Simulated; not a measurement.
Run report: GeH₃F, molecular dynamics (part 1 of 3)

System: GeH₃F.
Method: RKS r2SCAN/def2-SVP.

It belongs to a series of runs on one base structure; here: dynamics from the highest image of the converged band. Figures and captions count atoms from 1; the log counts them from 0 in places.

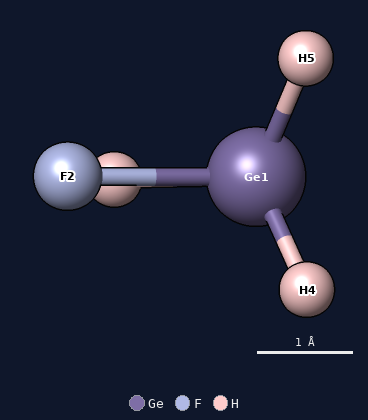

**Figure 1.** The starting structure (ball-and-stick view, seen at a tilt; atoms are numbered from 1 in the order of the input). Sticks mark near contacts. Bond lengths as drawn: F–Ge 2.04 Å and Ge–H 1.55 to 1.64 Å.

### Input file
```yaml
crystal:
  periodic: [false, false, false]
  atoms:
    - { symbol: Ge, position_ang: [0.207403, 0.0, -0.369377] }
    - { symbol: F, position_ang: [0.982072, 0.0, 1.516488] }
    - { symbol: H, position_ang: [1.63407, 0.0, 0.444038] }
    - { symbol: H, position_ang: [-0.753772, 1.217871, -0.330025] }
    - { symbol: H, position_ang: [-0.753772, -1.217871, -0.330025] }
basis:
  gaussian: { orbitals: def2-SVP }
hamiltonian:
  xc: r2scan
md:
  timestep: 0.5
  n_steps: 200
  ensemble: nve
  temperature: 100.0
  initial_velocities: maxwell_boltzmann
  seed: 10822
```

Run on 1 thread of Intel Xeon @ 2.50GHz (Skylake/Cascade Lake), 32 GiB of memory available, shared host.

Run as:
```bash
dft run input.yaml --threads 1 --pin off --max-ram 2048MiB --backend cpu --events-out ev --progress --plain --runs-dir out
```

### Log
```
Engine: dft, x86_64-unknown-linux-gnu
Functional definition: r2SCAN
  parameter k0 = 0.174
  parameter k1 = 0.065
  parameter a1 = 4.9479
  exchange = r2scan_x(k0 = k0, k1 = k1, a1 = a1)
  correlation = r2scan_c
673 factors; their error is unknown
mean field evaluation 1: about -59269.5650 eV, gradient 3.3e1 eV
mean field evaluation 2: about -59252.5920 eV, gradient 1.0e2 eV
mean field evaluation 4: about -59271.2304 eV, gradient 5.3e0 eV
mean field evaluation 8: about -59271.2926 eV, gradient 2.9e-2 eV
mean field evaluation 16: about -59271.2475 eV, gradient 2.3e-5 eV
mean field -59271.24745613 eV, -2178.1781685184 hartree, gradient 2.3e-5 eV, S^2 0.000000; 0 other end points of the search recorded, 0 dependent functions left out
the calculation of the forces begins
reference -59271.24746382 eV, -2178.1781688008 hartree; 22, 22 occupied and 39, 39 virtual orbitals, 673 factors
md step     0: t =     0.00 fs  T =   100.0 K  F+E_penalty+E_count = -59271.24745613 eV  E_kin = 0.038778 eV  conserved = -59271.20867813 eV  (27 SCF iters)
these checks for a lower state are left out or cut short: starts, cluster_reference, orbital_swaps, neighbouring_geometries, increment
673 factors; their error is unknown
mean field -59271.24717812 eV, -2178.1781583016 hartree, gradient 1.3e-5 eV, S^2 0.000000; 0 other end points of the search recorded, 0 dependent functions left out
the calculation of the forces begins
reference -59271.24718580 eV, -2178.1781585840 hartree; 22, 22 occupied and 39, 39 virtual orbitals, 673 factors
md step     1: t =     0.50 fs  T =    99.3 K  F+E_penalty+E_count = -59271.24717812 eV  E_kin = 0.038504 eV  conserved = -59271.20867428 eV  (29 SCF iters)
[... from here on the SCF iterations and repeated set-up lines of each step are left out, up to the last step ...]
md step     2: t =     1.00 fs  T =    97.6 K  F+E_penalty+E_count = -59271.24651896 eV  E_kin = 0.037853 eV  conserved = -59271.20866603 eV  (29 SCF iters)
md step     3: t =     1.50 fs  T =    95.3 K  F+E_penalty+E_count = -59271.24560839 eV  E_kin = 0.036954 eV  conserved = -59271.20865421 eV  (29 SCF iters)
md step     4: t =     2.00 fs  T =    92.8 K  F+E_penalty+E_count = -59271.24463139 eV  E_kin = 0.035991 eV  conserved = -59271.20864016 eV  (29 SCF iters)
md step     5: t =     2.50 fs  T =    90.7 K  F+E_penalty+E_count = -59271.24380611 eV  E_kin = 0.035180 eV  conserved = -59271.20862579 eV  (29 SCF iters)
md step     6: t =     3.00 fs  T =    89.6 K  F+E_penalty+E_count = -59271.24335993 eV  E_kin = 0.034748 eV  conserved = -59271.20861208 eV  (29 SCF iters)
md step     7: t =     3.50 fs  T =    90.0 K  F+E_penalty+E_count = -59271.24351058 eV  E_kin = 0.034911 eV  conserved = -59271.20859994 eV  (29 SCF iters)
md step     8: t =     4.00 fs  T =    92.5 K  F+E_penalty+E_count = -59271.24445125 eV  E_kin = 0.035861 eV  conserved = -59271.20858991 eV  (29 SCF iters)
md step     9: t =     4.50 fs  T =    97.4 K  F+E_penalty+E_count = -59271.24634237 eV  E_kin = 0.037761 eV  conserved = -59271.20858186 eV  (29 SCF iters)
md step    10: t =     5.00 fs  T =   105.1 K  F+E_penalty+E_count = -59271.24931199 eV  E_kin = 0.040737 eV  conserved = -59271.20857549 eV  (29 SCF iters)
md step    11: t =     5.50 fs  T =   115.8 K  F+E_penalty+E_count = -59271.25346341 eV  E_kin = 0.044894 eV  conserved = -59271.20856970 eV  (29 SCF iters)
md step    12: t =     6.00 fs  T =   129.8 K  F+E_penalty+E_count = -59271.25889181 eV  E_kin = 0.050329 eV  conserved = -59271.20856305 eV  (29 SCF iters)
md step    13: t =     6.50 fs  T =   147.4 K  F+E_penalty+E_count = -59271.26570794 eV  E_kin = 0.057154 eV  conserved = -59271.20855371 eV  (29 SCF iters)
md step    14: t =     7.00 fs  T =   169.0 K  F+E_penalty+E_count = -59271.27406671 eV  E_kin = 0.065528 eV  conserved = -59271.20853852 eV  (29 SCF iters)
md step    15: t =     7.50 fs  T =   195.2 K  F+E_penalty+E_count = -59271.28420515 eV  E_kin = 0.075688 eV  conserved = -59271.20851744 eV  (28 SCF iters)
md step    16: t =     8.00 fs  T =   226.9 K  F+E_penalty+E_count = -59271.29647081 eV  E_kin = 0.087983 eV  conserved = -59271.20848793 eV  (28 SCF iters)
md step    17: t =     8.50 fs  T =   265.4 K  F+E_penalty+E_count = -59271.31135546 eV  E_kin = 0.102907 eV  conserved = -59271.20844831 eV  (28 SCF iters)
md step    18: t =     9.00 fs  T =   312.3 K  F+E_penalty+E_count = -59271.32951737 eV  E_kin = 0.121119 eV  conserved = -59271.20839829 eV  (26 SCF iters)
md step    19: t =     9.50 fs  T =   369.9 K  F+E_penalty+E_count = -59271.35178972 eV  E_kin = 0.143452 eV  conserved = -59271.20833821 eV  (29 SCF iters)
md step    20: t =    10.00 fs  T =   440.7 K  F+E_penalty+E_count = -59271.37917542 eV  E_kin = 0.170905 eV  conserved = -59271.20827019 eV  (29 SCF iters)
md step    21: t =    10.50 fs  T =   527.7 K  F+E_penalty+E_count = -59271.41281775 eV  E_kin = 0.204620 eV  conserved = -59271.20819796 eV  (28 SCF iters)
md step    22: t =    11.00 fs  T =   633.9 K  F+E_penalty+E_count = -59271.45395075 eV  E_kin = 0.245826 eV  conserved = -59271.20812484 eV  (28 SCF iters)
md step    23: t =    11.50 fs  T =   762.8 K  F+E_penalty+E_count = -59271.50384357 eV  E_kin = 0.295787 eV  conserved = -59271.20805635 eV  (27 SCF iters)
md step    24: t =    12.00 fs  T =   917.3 K  F+E_penalty+E_count = -59271.56372364 eV  E_kin = 0.355725 eV  conserved = -59271.20799868 eV  (28 SCF iters)
md step    25: t =    12.50 fs  T =  1100.4 K  F+E_penalty+E_count = -59271.63468687 eV  E_kin = 0.426728 eV  conserved = -59271.20795862 eV  (25 SCF iters)
md step    26: t =    13.00 fs  T =  1314.3 K  F+E_penalty+E_count = -59271.71760669 eV  E_kin = 0.509666 eV  conserved = -59271.20794106 eV  (25 SCF iters)
md step    27: t =    13.50 fs  T =  1560.4 K  F+E_penalty+E_count = -59271.81304283 eV  E_kin = 0.605086 eV  conserved = -59271.20795642 eV  (25 SCF iters)
md step    28: t =    14.00 fs  T =  1839.0 K  F+E_penalty+E_count = -59271.92112885 eV  E_kin = 0.713118 eV  conserved = -59271.20801060 eV  (25 SCF iters)
md step    29: t =    14.50 fs  T =  2149.0 K  F+E_penalty+E_count = -59272.04145731 eV  E_kin = 0.833343 eV  conserved = -59271.20811394 eV  (25 SCF iters)
md step    30: t =    15.00 fs  T =  2487.7 K  F+E_penalty+E_count = -59272.17294545 eV  E_kin = 0.964668 eV  conserved = -59271.20827781 eV  (24 SCF iters)
md step    31: t =    15.50 fs  T =  2850.1 K  F+E_penalty+E_count = -59272.31371214 eV  E_kin = 1.105206 eV  conserved = -59271.20850664 eV  (24 SCF iters)
md step    32: t =    16.00 fs  T =  3229.1 K  F+E_penalty+E_count = -59272.46098073 eV  E_kin = 1.252179 eV  conserved = -59271.20880207 eV  (24 SCF iters)
md step    33: t =    16.50 fs  T =  3615.3 K  F+E_penalty+E_count = -59272.61108060 eV  E_kin = 1.401930 eV  conserved = -59271.20915086 eV  (27 SCF iters)
md step    34: t =    17.00 fs  T =  3997.4 K  F+E_penalty+E_count = -59272.75963674 eV  E_kin = 1.550110 eV  conserved = -59271.20952716 eV  (24 SCF iters)
md step    35: t =    17.50 fs  T =  4363.3 K  F+E_penalty+E_count = -59272.90189036 eV  E_kin = 1.691982 eV  conserved = -59271.20990801 eV  (23 SCF iters)
md step    36: t =    18.00 fs  T =  4700.6 K  F+E_penalty+E_count = -59273.03305881 eV  E_kin = 1.822801 eV  conserved = -59271.21025823 eV  (24 SCF iters)
md step    37: t =    18.50 fs  T =  4998.4 K  F+E_penalty+E_count = -59273.14881967 eV  E_kin = 1.938279 eV  conserved = -59271.21054060 eV  (24 SCF iters)
md step    38: t =    19.00 fs  T =  5247.9 K  F+E_penalty+E_count = -59273.24576024 eV  E_kin = 2.035012 eV  conserved = -59271.21074872 eV  (24 SCF iters)
md step    39: t =    19.50 fs  T =  5442.9 K  F+E_penalty+E_count = -59273.32153484 eV  E_kin = 2.110659 eV  conserved = -59271.21087587 eV  (25 SCF iters)
md step    40: t =    20.00 fs  T =  5580.6 K  F+E_penalty+E_count = -59273.37496363 eV  E_kin = 2.164060 eV  conserved = -59271.21090353 eV  (23 SCF iters)
md step    41: t =    20.50 fs  T =  5661.2 K  F+E_penalty+E_count = -59273.40613861 eV  E_kin = 2.195281 eV  conserved = -59271.21085750 eV  (24 SCF iters)
md step    42: t =    21.00 fs  T =  5687.2 K  F+E_penalty+E_count = -59273.41615766 eV  E_kin = 2.205400 eV  conserved = -59271.21075808 eV  (24 SCF iters)
md step    43: t =    21.50 fs  T =  5663.5 K  F+E_penalty+E_count = -59273.40682410 eV  E_kin = 2.196207 eV  conserved = -59271.21061699 eV  (25 SCF iters)
md step    44: t =    22.00 fs  T =  5596.0 K  F+E_penalty+E_count = -59273.38045168 eV  E_kin = 2.170000 eV  conserved = -59271.21045167 eV  (25 SCF iters)
md step    45: t =    22.50 fs  T =  5491.1 K  F+E_penalty+E_count = -59273.33962353 eV  E_kin = 2.129344 eV  conserved = -59271.21027966 eV  (25 SCF iters)
md step    46: t =    23.00 fs  T =  5355.7 K  F+E_penalty+E_count = -59273.28695701 eV  E_kin = 2.076845 eV  conserved = -59271.21011242 eV  (25 SCF iters)
md step    47: t =    23.50 fs  T =  5196.2 K  F+E_penalty+E_count = -59273.22495073 eV  E_kin = 2.014995 eV  conserved = -59271.20995566 eV  (25 SCF iters)
md step    48: t =    24.00 fs  T =  5018.5 K  F+E_penalty+E_count = -59273.15590567 eV  E_kin = 1.946092 eV  conserved = -59271.20981335 eV  (25 SCF iters)
md step    49: t =    24.50 fs  T =  4828.0 K  F+E_penalty+E_count = -59273.08187948 eV  E_kin = 1.872191 eV  conserved = -59271.20968828 eV  (25 SCF iters)
md step    50: t =    25.00 fs  T =  4629.1 K  F+E_penalty+E_count = -59273.00466035 eV  E_kin = 1.795080 eV  conserved = -59271.20958023 eV  (24 SCF iters)
md step    51: t =    25.50 fs  T =  4425.9 K  F+E_penalty+E_count = -59272.92577359 eV  E_kin = 1.716285 eV  conserved = -59271.20948906 eV  (25 SCF iters)
md step    52: t =    26.00 fs  T =  4221.7 K  F+E_penalty+E_count = -59272.84649052 eV  E_kin = 1.637076 eV  conserved = -59271.20941445 eV  (25 SCF iters)
md step    53: t =    26.50 fs  T =  4019.0 K  F+E_penalty+E_count = -59272.76783998 eV  E_kin = 1.558485 eV  conserved = -59271.20935506 eV  (25 SCF iters)
md step    54: t =    27.00 fs  T =  3820.0 K  F+E_penalty+E_count = -59272.69063195 eV  E_kin = 1.481322 eV  conserved = -59271.20931002 eV  (25 SCF iters)
md step    55: t =    27.50 fs  T =  3626.3 K  F+E_penalty+E_count = -59272.61548080 eV  E_kin = 1.406205 eV  conserved = -59271.20927599 eV  (25 SCF iters)
md step    56: t =    28.00 fs  T =  3439.0 K  F+E_penalty+E_count = -59272.54283948 eV  E_kin = 1.333587 eV  conserved = -59271.20925294 eV  (27 SCF iters)
md step    57: t =    28.50 fs  T =  3259.0 K  F+E_penalty+E_count = -59272.47301618 eV  E_kin = 1.263779 eV  conserved = -59271.20923717 eV  (27 SCF iters)
md step    58: t =    29.00 fs  T =  3086.8 K  F+E_penalty+E_count = -59272.40622201 eV  E_kin = 1.196995 eV  conserved = -59271.20922706 eV  (25 SCF iters)
md step    59: t =    29.50 fs  T =  2922.8 K  F+E_penalty+E_count = -59272.34260585 eV  E_kin = 1.133385 eV  conserved = -59271.20922108 eV  (25 SCF iters)
md step    60: t =    30.00 fs  T =  2767.2 K  F+E_penalty+E_count = -59272.28228124 eV  E_kin = 1.073065 eV  conserved = -59271.20921604 eV  (25 SCF iters)
md step    61: t =    30.50 fs  T =  2620.4 K  F+E_penalty+E_count = -59272.22536535 eV  E_kin = 1.016153 eV  conserved = -59271.20921261 eV  (25 SCF iters)
md step    62: t =    31.00 fs  T =  2482.8 K  F+E_penalty+E_count = -59272.17198105 eV  E_kin = 0.962768 eV  conserved = -59271.20921338 eV  (25 SCF iters)
md step    63: t =    31.50 fs  T =  2354.4 K  F+E_penalty+E_count = -59272.12222752 eV  E_kin = 0.913005 eV  conserved = -59271.20922223 eV  (25 SCF iters)
md step    64: t =    32.00 fs  T =  2235.5 K  F+E_penalty+E_count = -59272.07613389 eV  E_kin = 0.866891 eV  conserved = -59271.20924252 eV  (25 SCF iters)
md step    65: t =    32.50 fs  T =  2125.8 K  F+E_penalty+E_count = -59272.03362809 eV  E_kin = 0.824354 eV  conserved = -59271.20927428 eV  (24 SCF iters)
md step    66: t =    33.00 fs  T =  2025.0 K  F+E_penalty+E_count = -59271.99455991 eV  E_kin = 0.785250 eV  conserved = -59271.20930985 eV  (25 SCF iters)
md step    67: t =    33.50 fs  T =  1932.8 K  F+E_penalty+E_count = -59271.95883571 eV  E_kin = 0.749503 eV  conserved = -59271.20933305 eV  (24 SCF iters)
md step    68: t =    34.00 fs  T =  1850.0 K  F+E_penalty+E_count = -59271.92669258 eV  E_kin = 0.717377 eV  conserved = -59271.20931530 eV  (25 SCF iters)
md step    69: t =    34.50 fs  T =  1779.1 K  F+E_penalty+E_count = -59271.89911415 eV  E_kin = 0.689890 eV  conserved = -59271.20922391 eV  (25 SCF iters)
md step    70: t =    35.00 fs  T =  1725.8 K  F+E_penalty+E_count = -59271.87827236 eV  E_kin = 0.669234 eV  conserved = -59271.20903871 eV  (25 SCF iters)
md step    71: t =    35.50 fs  T =  1699.4 K  F+E_penalty+E_count = -59271.86775174 eV  E_kin = 0.658980 eV  conserved = -59271.20877207 eV  (25 SCF iters)
md step    72: t =    36.00 fs  T =  1711.7 K  F+E_penalty+E_count = -59271.87224926 eV  E_kin = 0.663761 eV  conserved = -59271.20848818 eV  (25 SCF iters)
md step    73: t =    36.50 fs  T =  1774.8 K  F+E_penalty+E_count = -59271.89650966 eV  E_kin = 0.688214 eV  conserved = -59271.20829583 eV  (24 SCF iters)
md step    74: t =    37.00 fs  T =  1896.2 K  F+E_penalty+E_count = -59271.94363192 eV  E_kin = 0.735320 eV  conserved = -59271.20831164 eV  (24 SCF iters)
md step    75: t =    37.50 fs  T =  2075.3 K  F+E_penalty+E_count = -59272.01335384 eV  E_kin = 0.804758 eV  conserved = -59271.20859596 eV  (24 SCF iters)
md step    76: t =    38.00 fs  T =  2300.5 K  F+E_penalty+E_count = -59272.10120131 eV  E_kin = 0.892087 eV  conserved = -59271.20911384 eV  (24 SCF iters)
md step    77: t =    38.50 fs  T =  2551.3 K  F+E_penalty+E_count = -59272.19907600 eV  E_kin = 0.989333 eV  conserved = -59271.20974277 eV  (24 SCF iters)
md step    78: t =    39.00 fs  T =  2802.6 K  F+E_penalty+E_count = -59272.29712929 eV  E_kin = 1.086801 eV  conserved = -59271.21032815 eV  (24 SCF iters)
md step    79: t =    39.50 fs  T =  3031.0 K  F+E_penalty+E_count = -59272.38609512 eV  E_kin = 1.175345 eV  conserved = -59271.21075047 eV  (25 SCF iters)
md step    80: t =    40.00 fs  T =  3218.8 K  F+E_penalty+E_count = -59272.45914279 eV  E_kin = 1.248188 eV  conserved = -59271.21095529 eV  (25 SCF iters)
md step    81: t =    40.50 fs  T =  3357.0 K  F+E_penalty+E_count = -59272.51273915 eV  E_kin = 1.301784 eV  conserved = -59271.21095474 eV  (23 SCF iters)
md step    82: t =    41.00 fs  T =  3444.5 K  F+E_penalty+E_count = -59272.54651552 eV  E_kin = 1.335714 eV  conserved = -59271.21080143 eV  (25 SCF iters)
md step    83: t =    41.50 fs  T =  3486.4 K  F+E_penalty+E_count = -59272.56250445 eV  E_kin = 1.351942 eV  conserved = -59271.21056287 eV  (25 SCF iters)
md step    84: t =    42.00 fs  T =  3491.3 K  F+E_penalty+E_count = -59272.56415838 eV  E_kin = 1.353868 eV  conserved = -59271.21029080 eV  (24 SCF iters)
md step    85: t =    42.50 fs  T =  3469.7 K  F+E_penalty+E_count = -59272.55551313 eV  E_kin = 1.345488 eV  conserved = -59271.21002507 eV  (25 SCF iters)
md step    86: t =    43.00 fs  T =  3431.8 K  F+E_penalty+E_count = -59272.54057021 eV  E_kin = 1.330781 eV  conserved = -59271.20978954 eV  (25 SCF iters)
md step    87: t =    43.50 fs  T =  3386.8 K  F+E_penalty+E_count = -59272.52292581 eV  E_kin = 1.313333 eV  conserved = -59271.20959306 eV  (25 SCF iters)
md step    88: t =    44.00 fs  T =  3342.6 K  F+E_penalty+E_count = -59272.50561578 eV  E_kin = 1.296181 eV  conserved = -59271.20943492 eV  (25 SCF iters)
md step    89: t =    44.50 fs  T =  3305.5 K  F+E_penalty+E_count = -59272.49110914 eV  E_kin = 1.281798 eV  conserved = -59271.20931135 eV  (25 SCF iters)
md step    90: t =    45.00 fs  T =  3280.7 K  F+E_penalty+E_count = -59272.48138320 eV  E_kin = 1.272171 eV  conserved = -59271.20921250 eV  (25 SCF iters)
md step    91: t =    45.50 fs  T =  3272.3 K  F+E_penalty+E_count = -59272.47805884 eV  E_kin = 1.268931 eV  conserved = -59271.20912800 eV  (24 SCF iters)
md step    92: t =    46.00 fs  T =  3284.1 K  F+E_penalty+E_count = -59272.48254583 eV  E_kin = 1.273496 eV  conserved = -59271.20904975 eV  (25 SCF iters)
md step    93: t =    46.50 fs  T =  3319.4 K  F+E_penalty+E_count = -59272.49615398 eV  E_kin = 1.287179 eV  conserved = -59271.20897488 eV  (25 SCF iters)
md step    94: t =    47.00 fs  T =  3381.3 K  F+E_penalty+E_count = -59272.52012425 eV  E_kin = 1.311217 eV  conserved = -59271.20890710 eV  (25 SCF iters)
md step    95: t =    47.50 fs  T =  3472.8 K  F+E_penalty+E_count = -59272.55554341 eV  E_kin = 1.346682 eV  conserved = -59271.20886171 eV  (25 SCF iters)
md step    96: t =    48.00 fs  T =  3595.4 K  F+E_penalty+E_count = -59272.60309966 eV  E_kin = 1.394238 eV  conserved = -59271.20886185 eV  (25 SCF iters)
md step    97: t =    48.50 fs  T =  3748.9 K  F+E_penalty+E_count = -59272.66270140 eV  E_kin = 1.453763 eV  conserved = -59271.20893796 eV  (25 SCF iters)
md step    98: t =    49.00 fs  T =  3929.8 K  F+E_penalty+E_count = -59272.73300967 eV  E_kin = 1.523891 eV  conserved = -59271.20911823 eV  (25 SCF iters)
md step    99: t =    49.50 fs  T =  4130.2 K  F+E_penalty+E_count = -59272.81101512 eV  E_kin = 1.601598 eV  conserved = -59271.20941751 eV  (24 SCF iters)
md step   100: t =    50.00 fs  T =  4337.5 K  F+E_penalty+E_count = -59272.89182872 eV  E_kin = 1.682003 eV  conserved = -59271.20982574 eV  (25 SCF iters)
md step   101: t =    50.50 fs  T =  4535.0 K  F+E_penalty+E_count = -59272.96886266 eV  E_kin = 1.758564 eV  conserved = -59271.21029915 eV  (24 SCF iters)
md step   102: t =    51.00 fs  T =  4703.1 K  F+E_penalty+E_count = -59273.03452904 eV  E_kin = 1.823772 eV  conserved = -59271.21075660 eV  (24 SCF iters)
md step   103: t =    51.50 fs  T =  4823.3 K  F+E_penalty+E_count = -59273.08147284 eV  E_kin = 1.870374 eV  conserved = -59271.21109850 eV  (23 SCF iters)
md step   104: t =    52.00 fs  T =  4881.4 K  F+E_penalty+E_count = -59273.10413079 eV  E_kin = 1.892910 eV  conserved = -59271.21122042 eV  (24 SCF iters)
md step   105: t =    52.50 fs  T =  4871.9 K  F+E_penalty+E_count = -59273.10027352 eV  E_kin = 1.889215 eV  conserved = -59271.21105829 eV  (24 SCF iters)
md step   106: t =    53.00 fs  T =  4800.0 K  F+E_penalty+E_count = -59273.07196822 eV  E_kin = 1.861349 eV  conserved = -59271.21061918 eV  (24 SCF iters)
md step   107: t =    53.50 fs  T =  4681.7 K  F+E_penalty+E_count = -59273.02546386 eV  E_kin = 1.815459 eV  conserved = -59271.21000456 eV  (23 SCF iters)
md step   108: t =    54.00 fs  T =  4539.4 K  F+E_penalty+E_count = -59272.96968026 eV  E_kin = 1.760284 eV  conserved = -59271.20939604 eV  (25 SCF iters)
```

Run time: the r2SCAN/def2-SVP dynamics run behind this (5 atoms in its input) needed 6.4 min of wall time on one thread of Intel Xeon Platinum 8175M (Skylake/Cascade Lake). The machine was shared, and the program was a development build.
